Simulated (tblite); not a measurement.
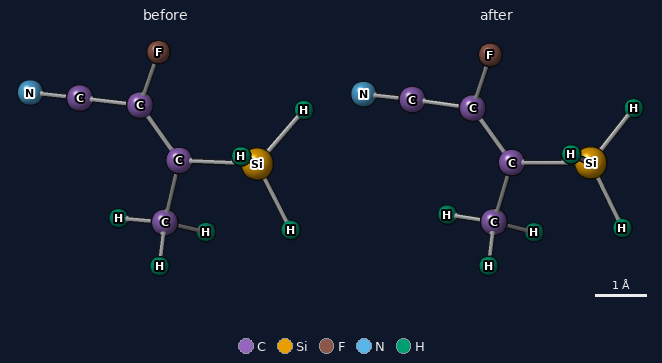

The structure of C₄H₆FNSi before (left) and after (right) a relaxation, at one scale.

A ball-and-stick model, seen at a tilt.

These are results of GFN2-xTB geometry optimisation, gas phase (tblite 0.8.0), not measurements. 

**Describe what moved and what it gained.**

The largest move after the best rigid fit is that of an H atom, 0.084 Å. By element the largest moves are H 0.084 Å, Si 0.073 Å, C 0.071 Å, N 0.059 Å, F 0.056 Å. Some distances before and after: C–Si 1.849 → 1.901 Å, H–Si 1.487 → 1.461 Å, C–C 1.515 → 1.490 Å, C–N 1.166 → 1.147 Å. Among the angles between lasting bonds that change: C–C–Si 115.1° → 120.4°, C–Si–H 109.7° → 106.0°, C–C–C 124.4° → 121.0°. Over 33 geometry steps the energy falls by 3.11 kcal/mol.

Timing: the GFN2-xTB geometry optimisation behind this (13 atoms in its input) took 0.3 s of wall time on one thread of Arm Neoverse N1, with a peak memory of 0.18 GiB. The host was shared with other jobs.
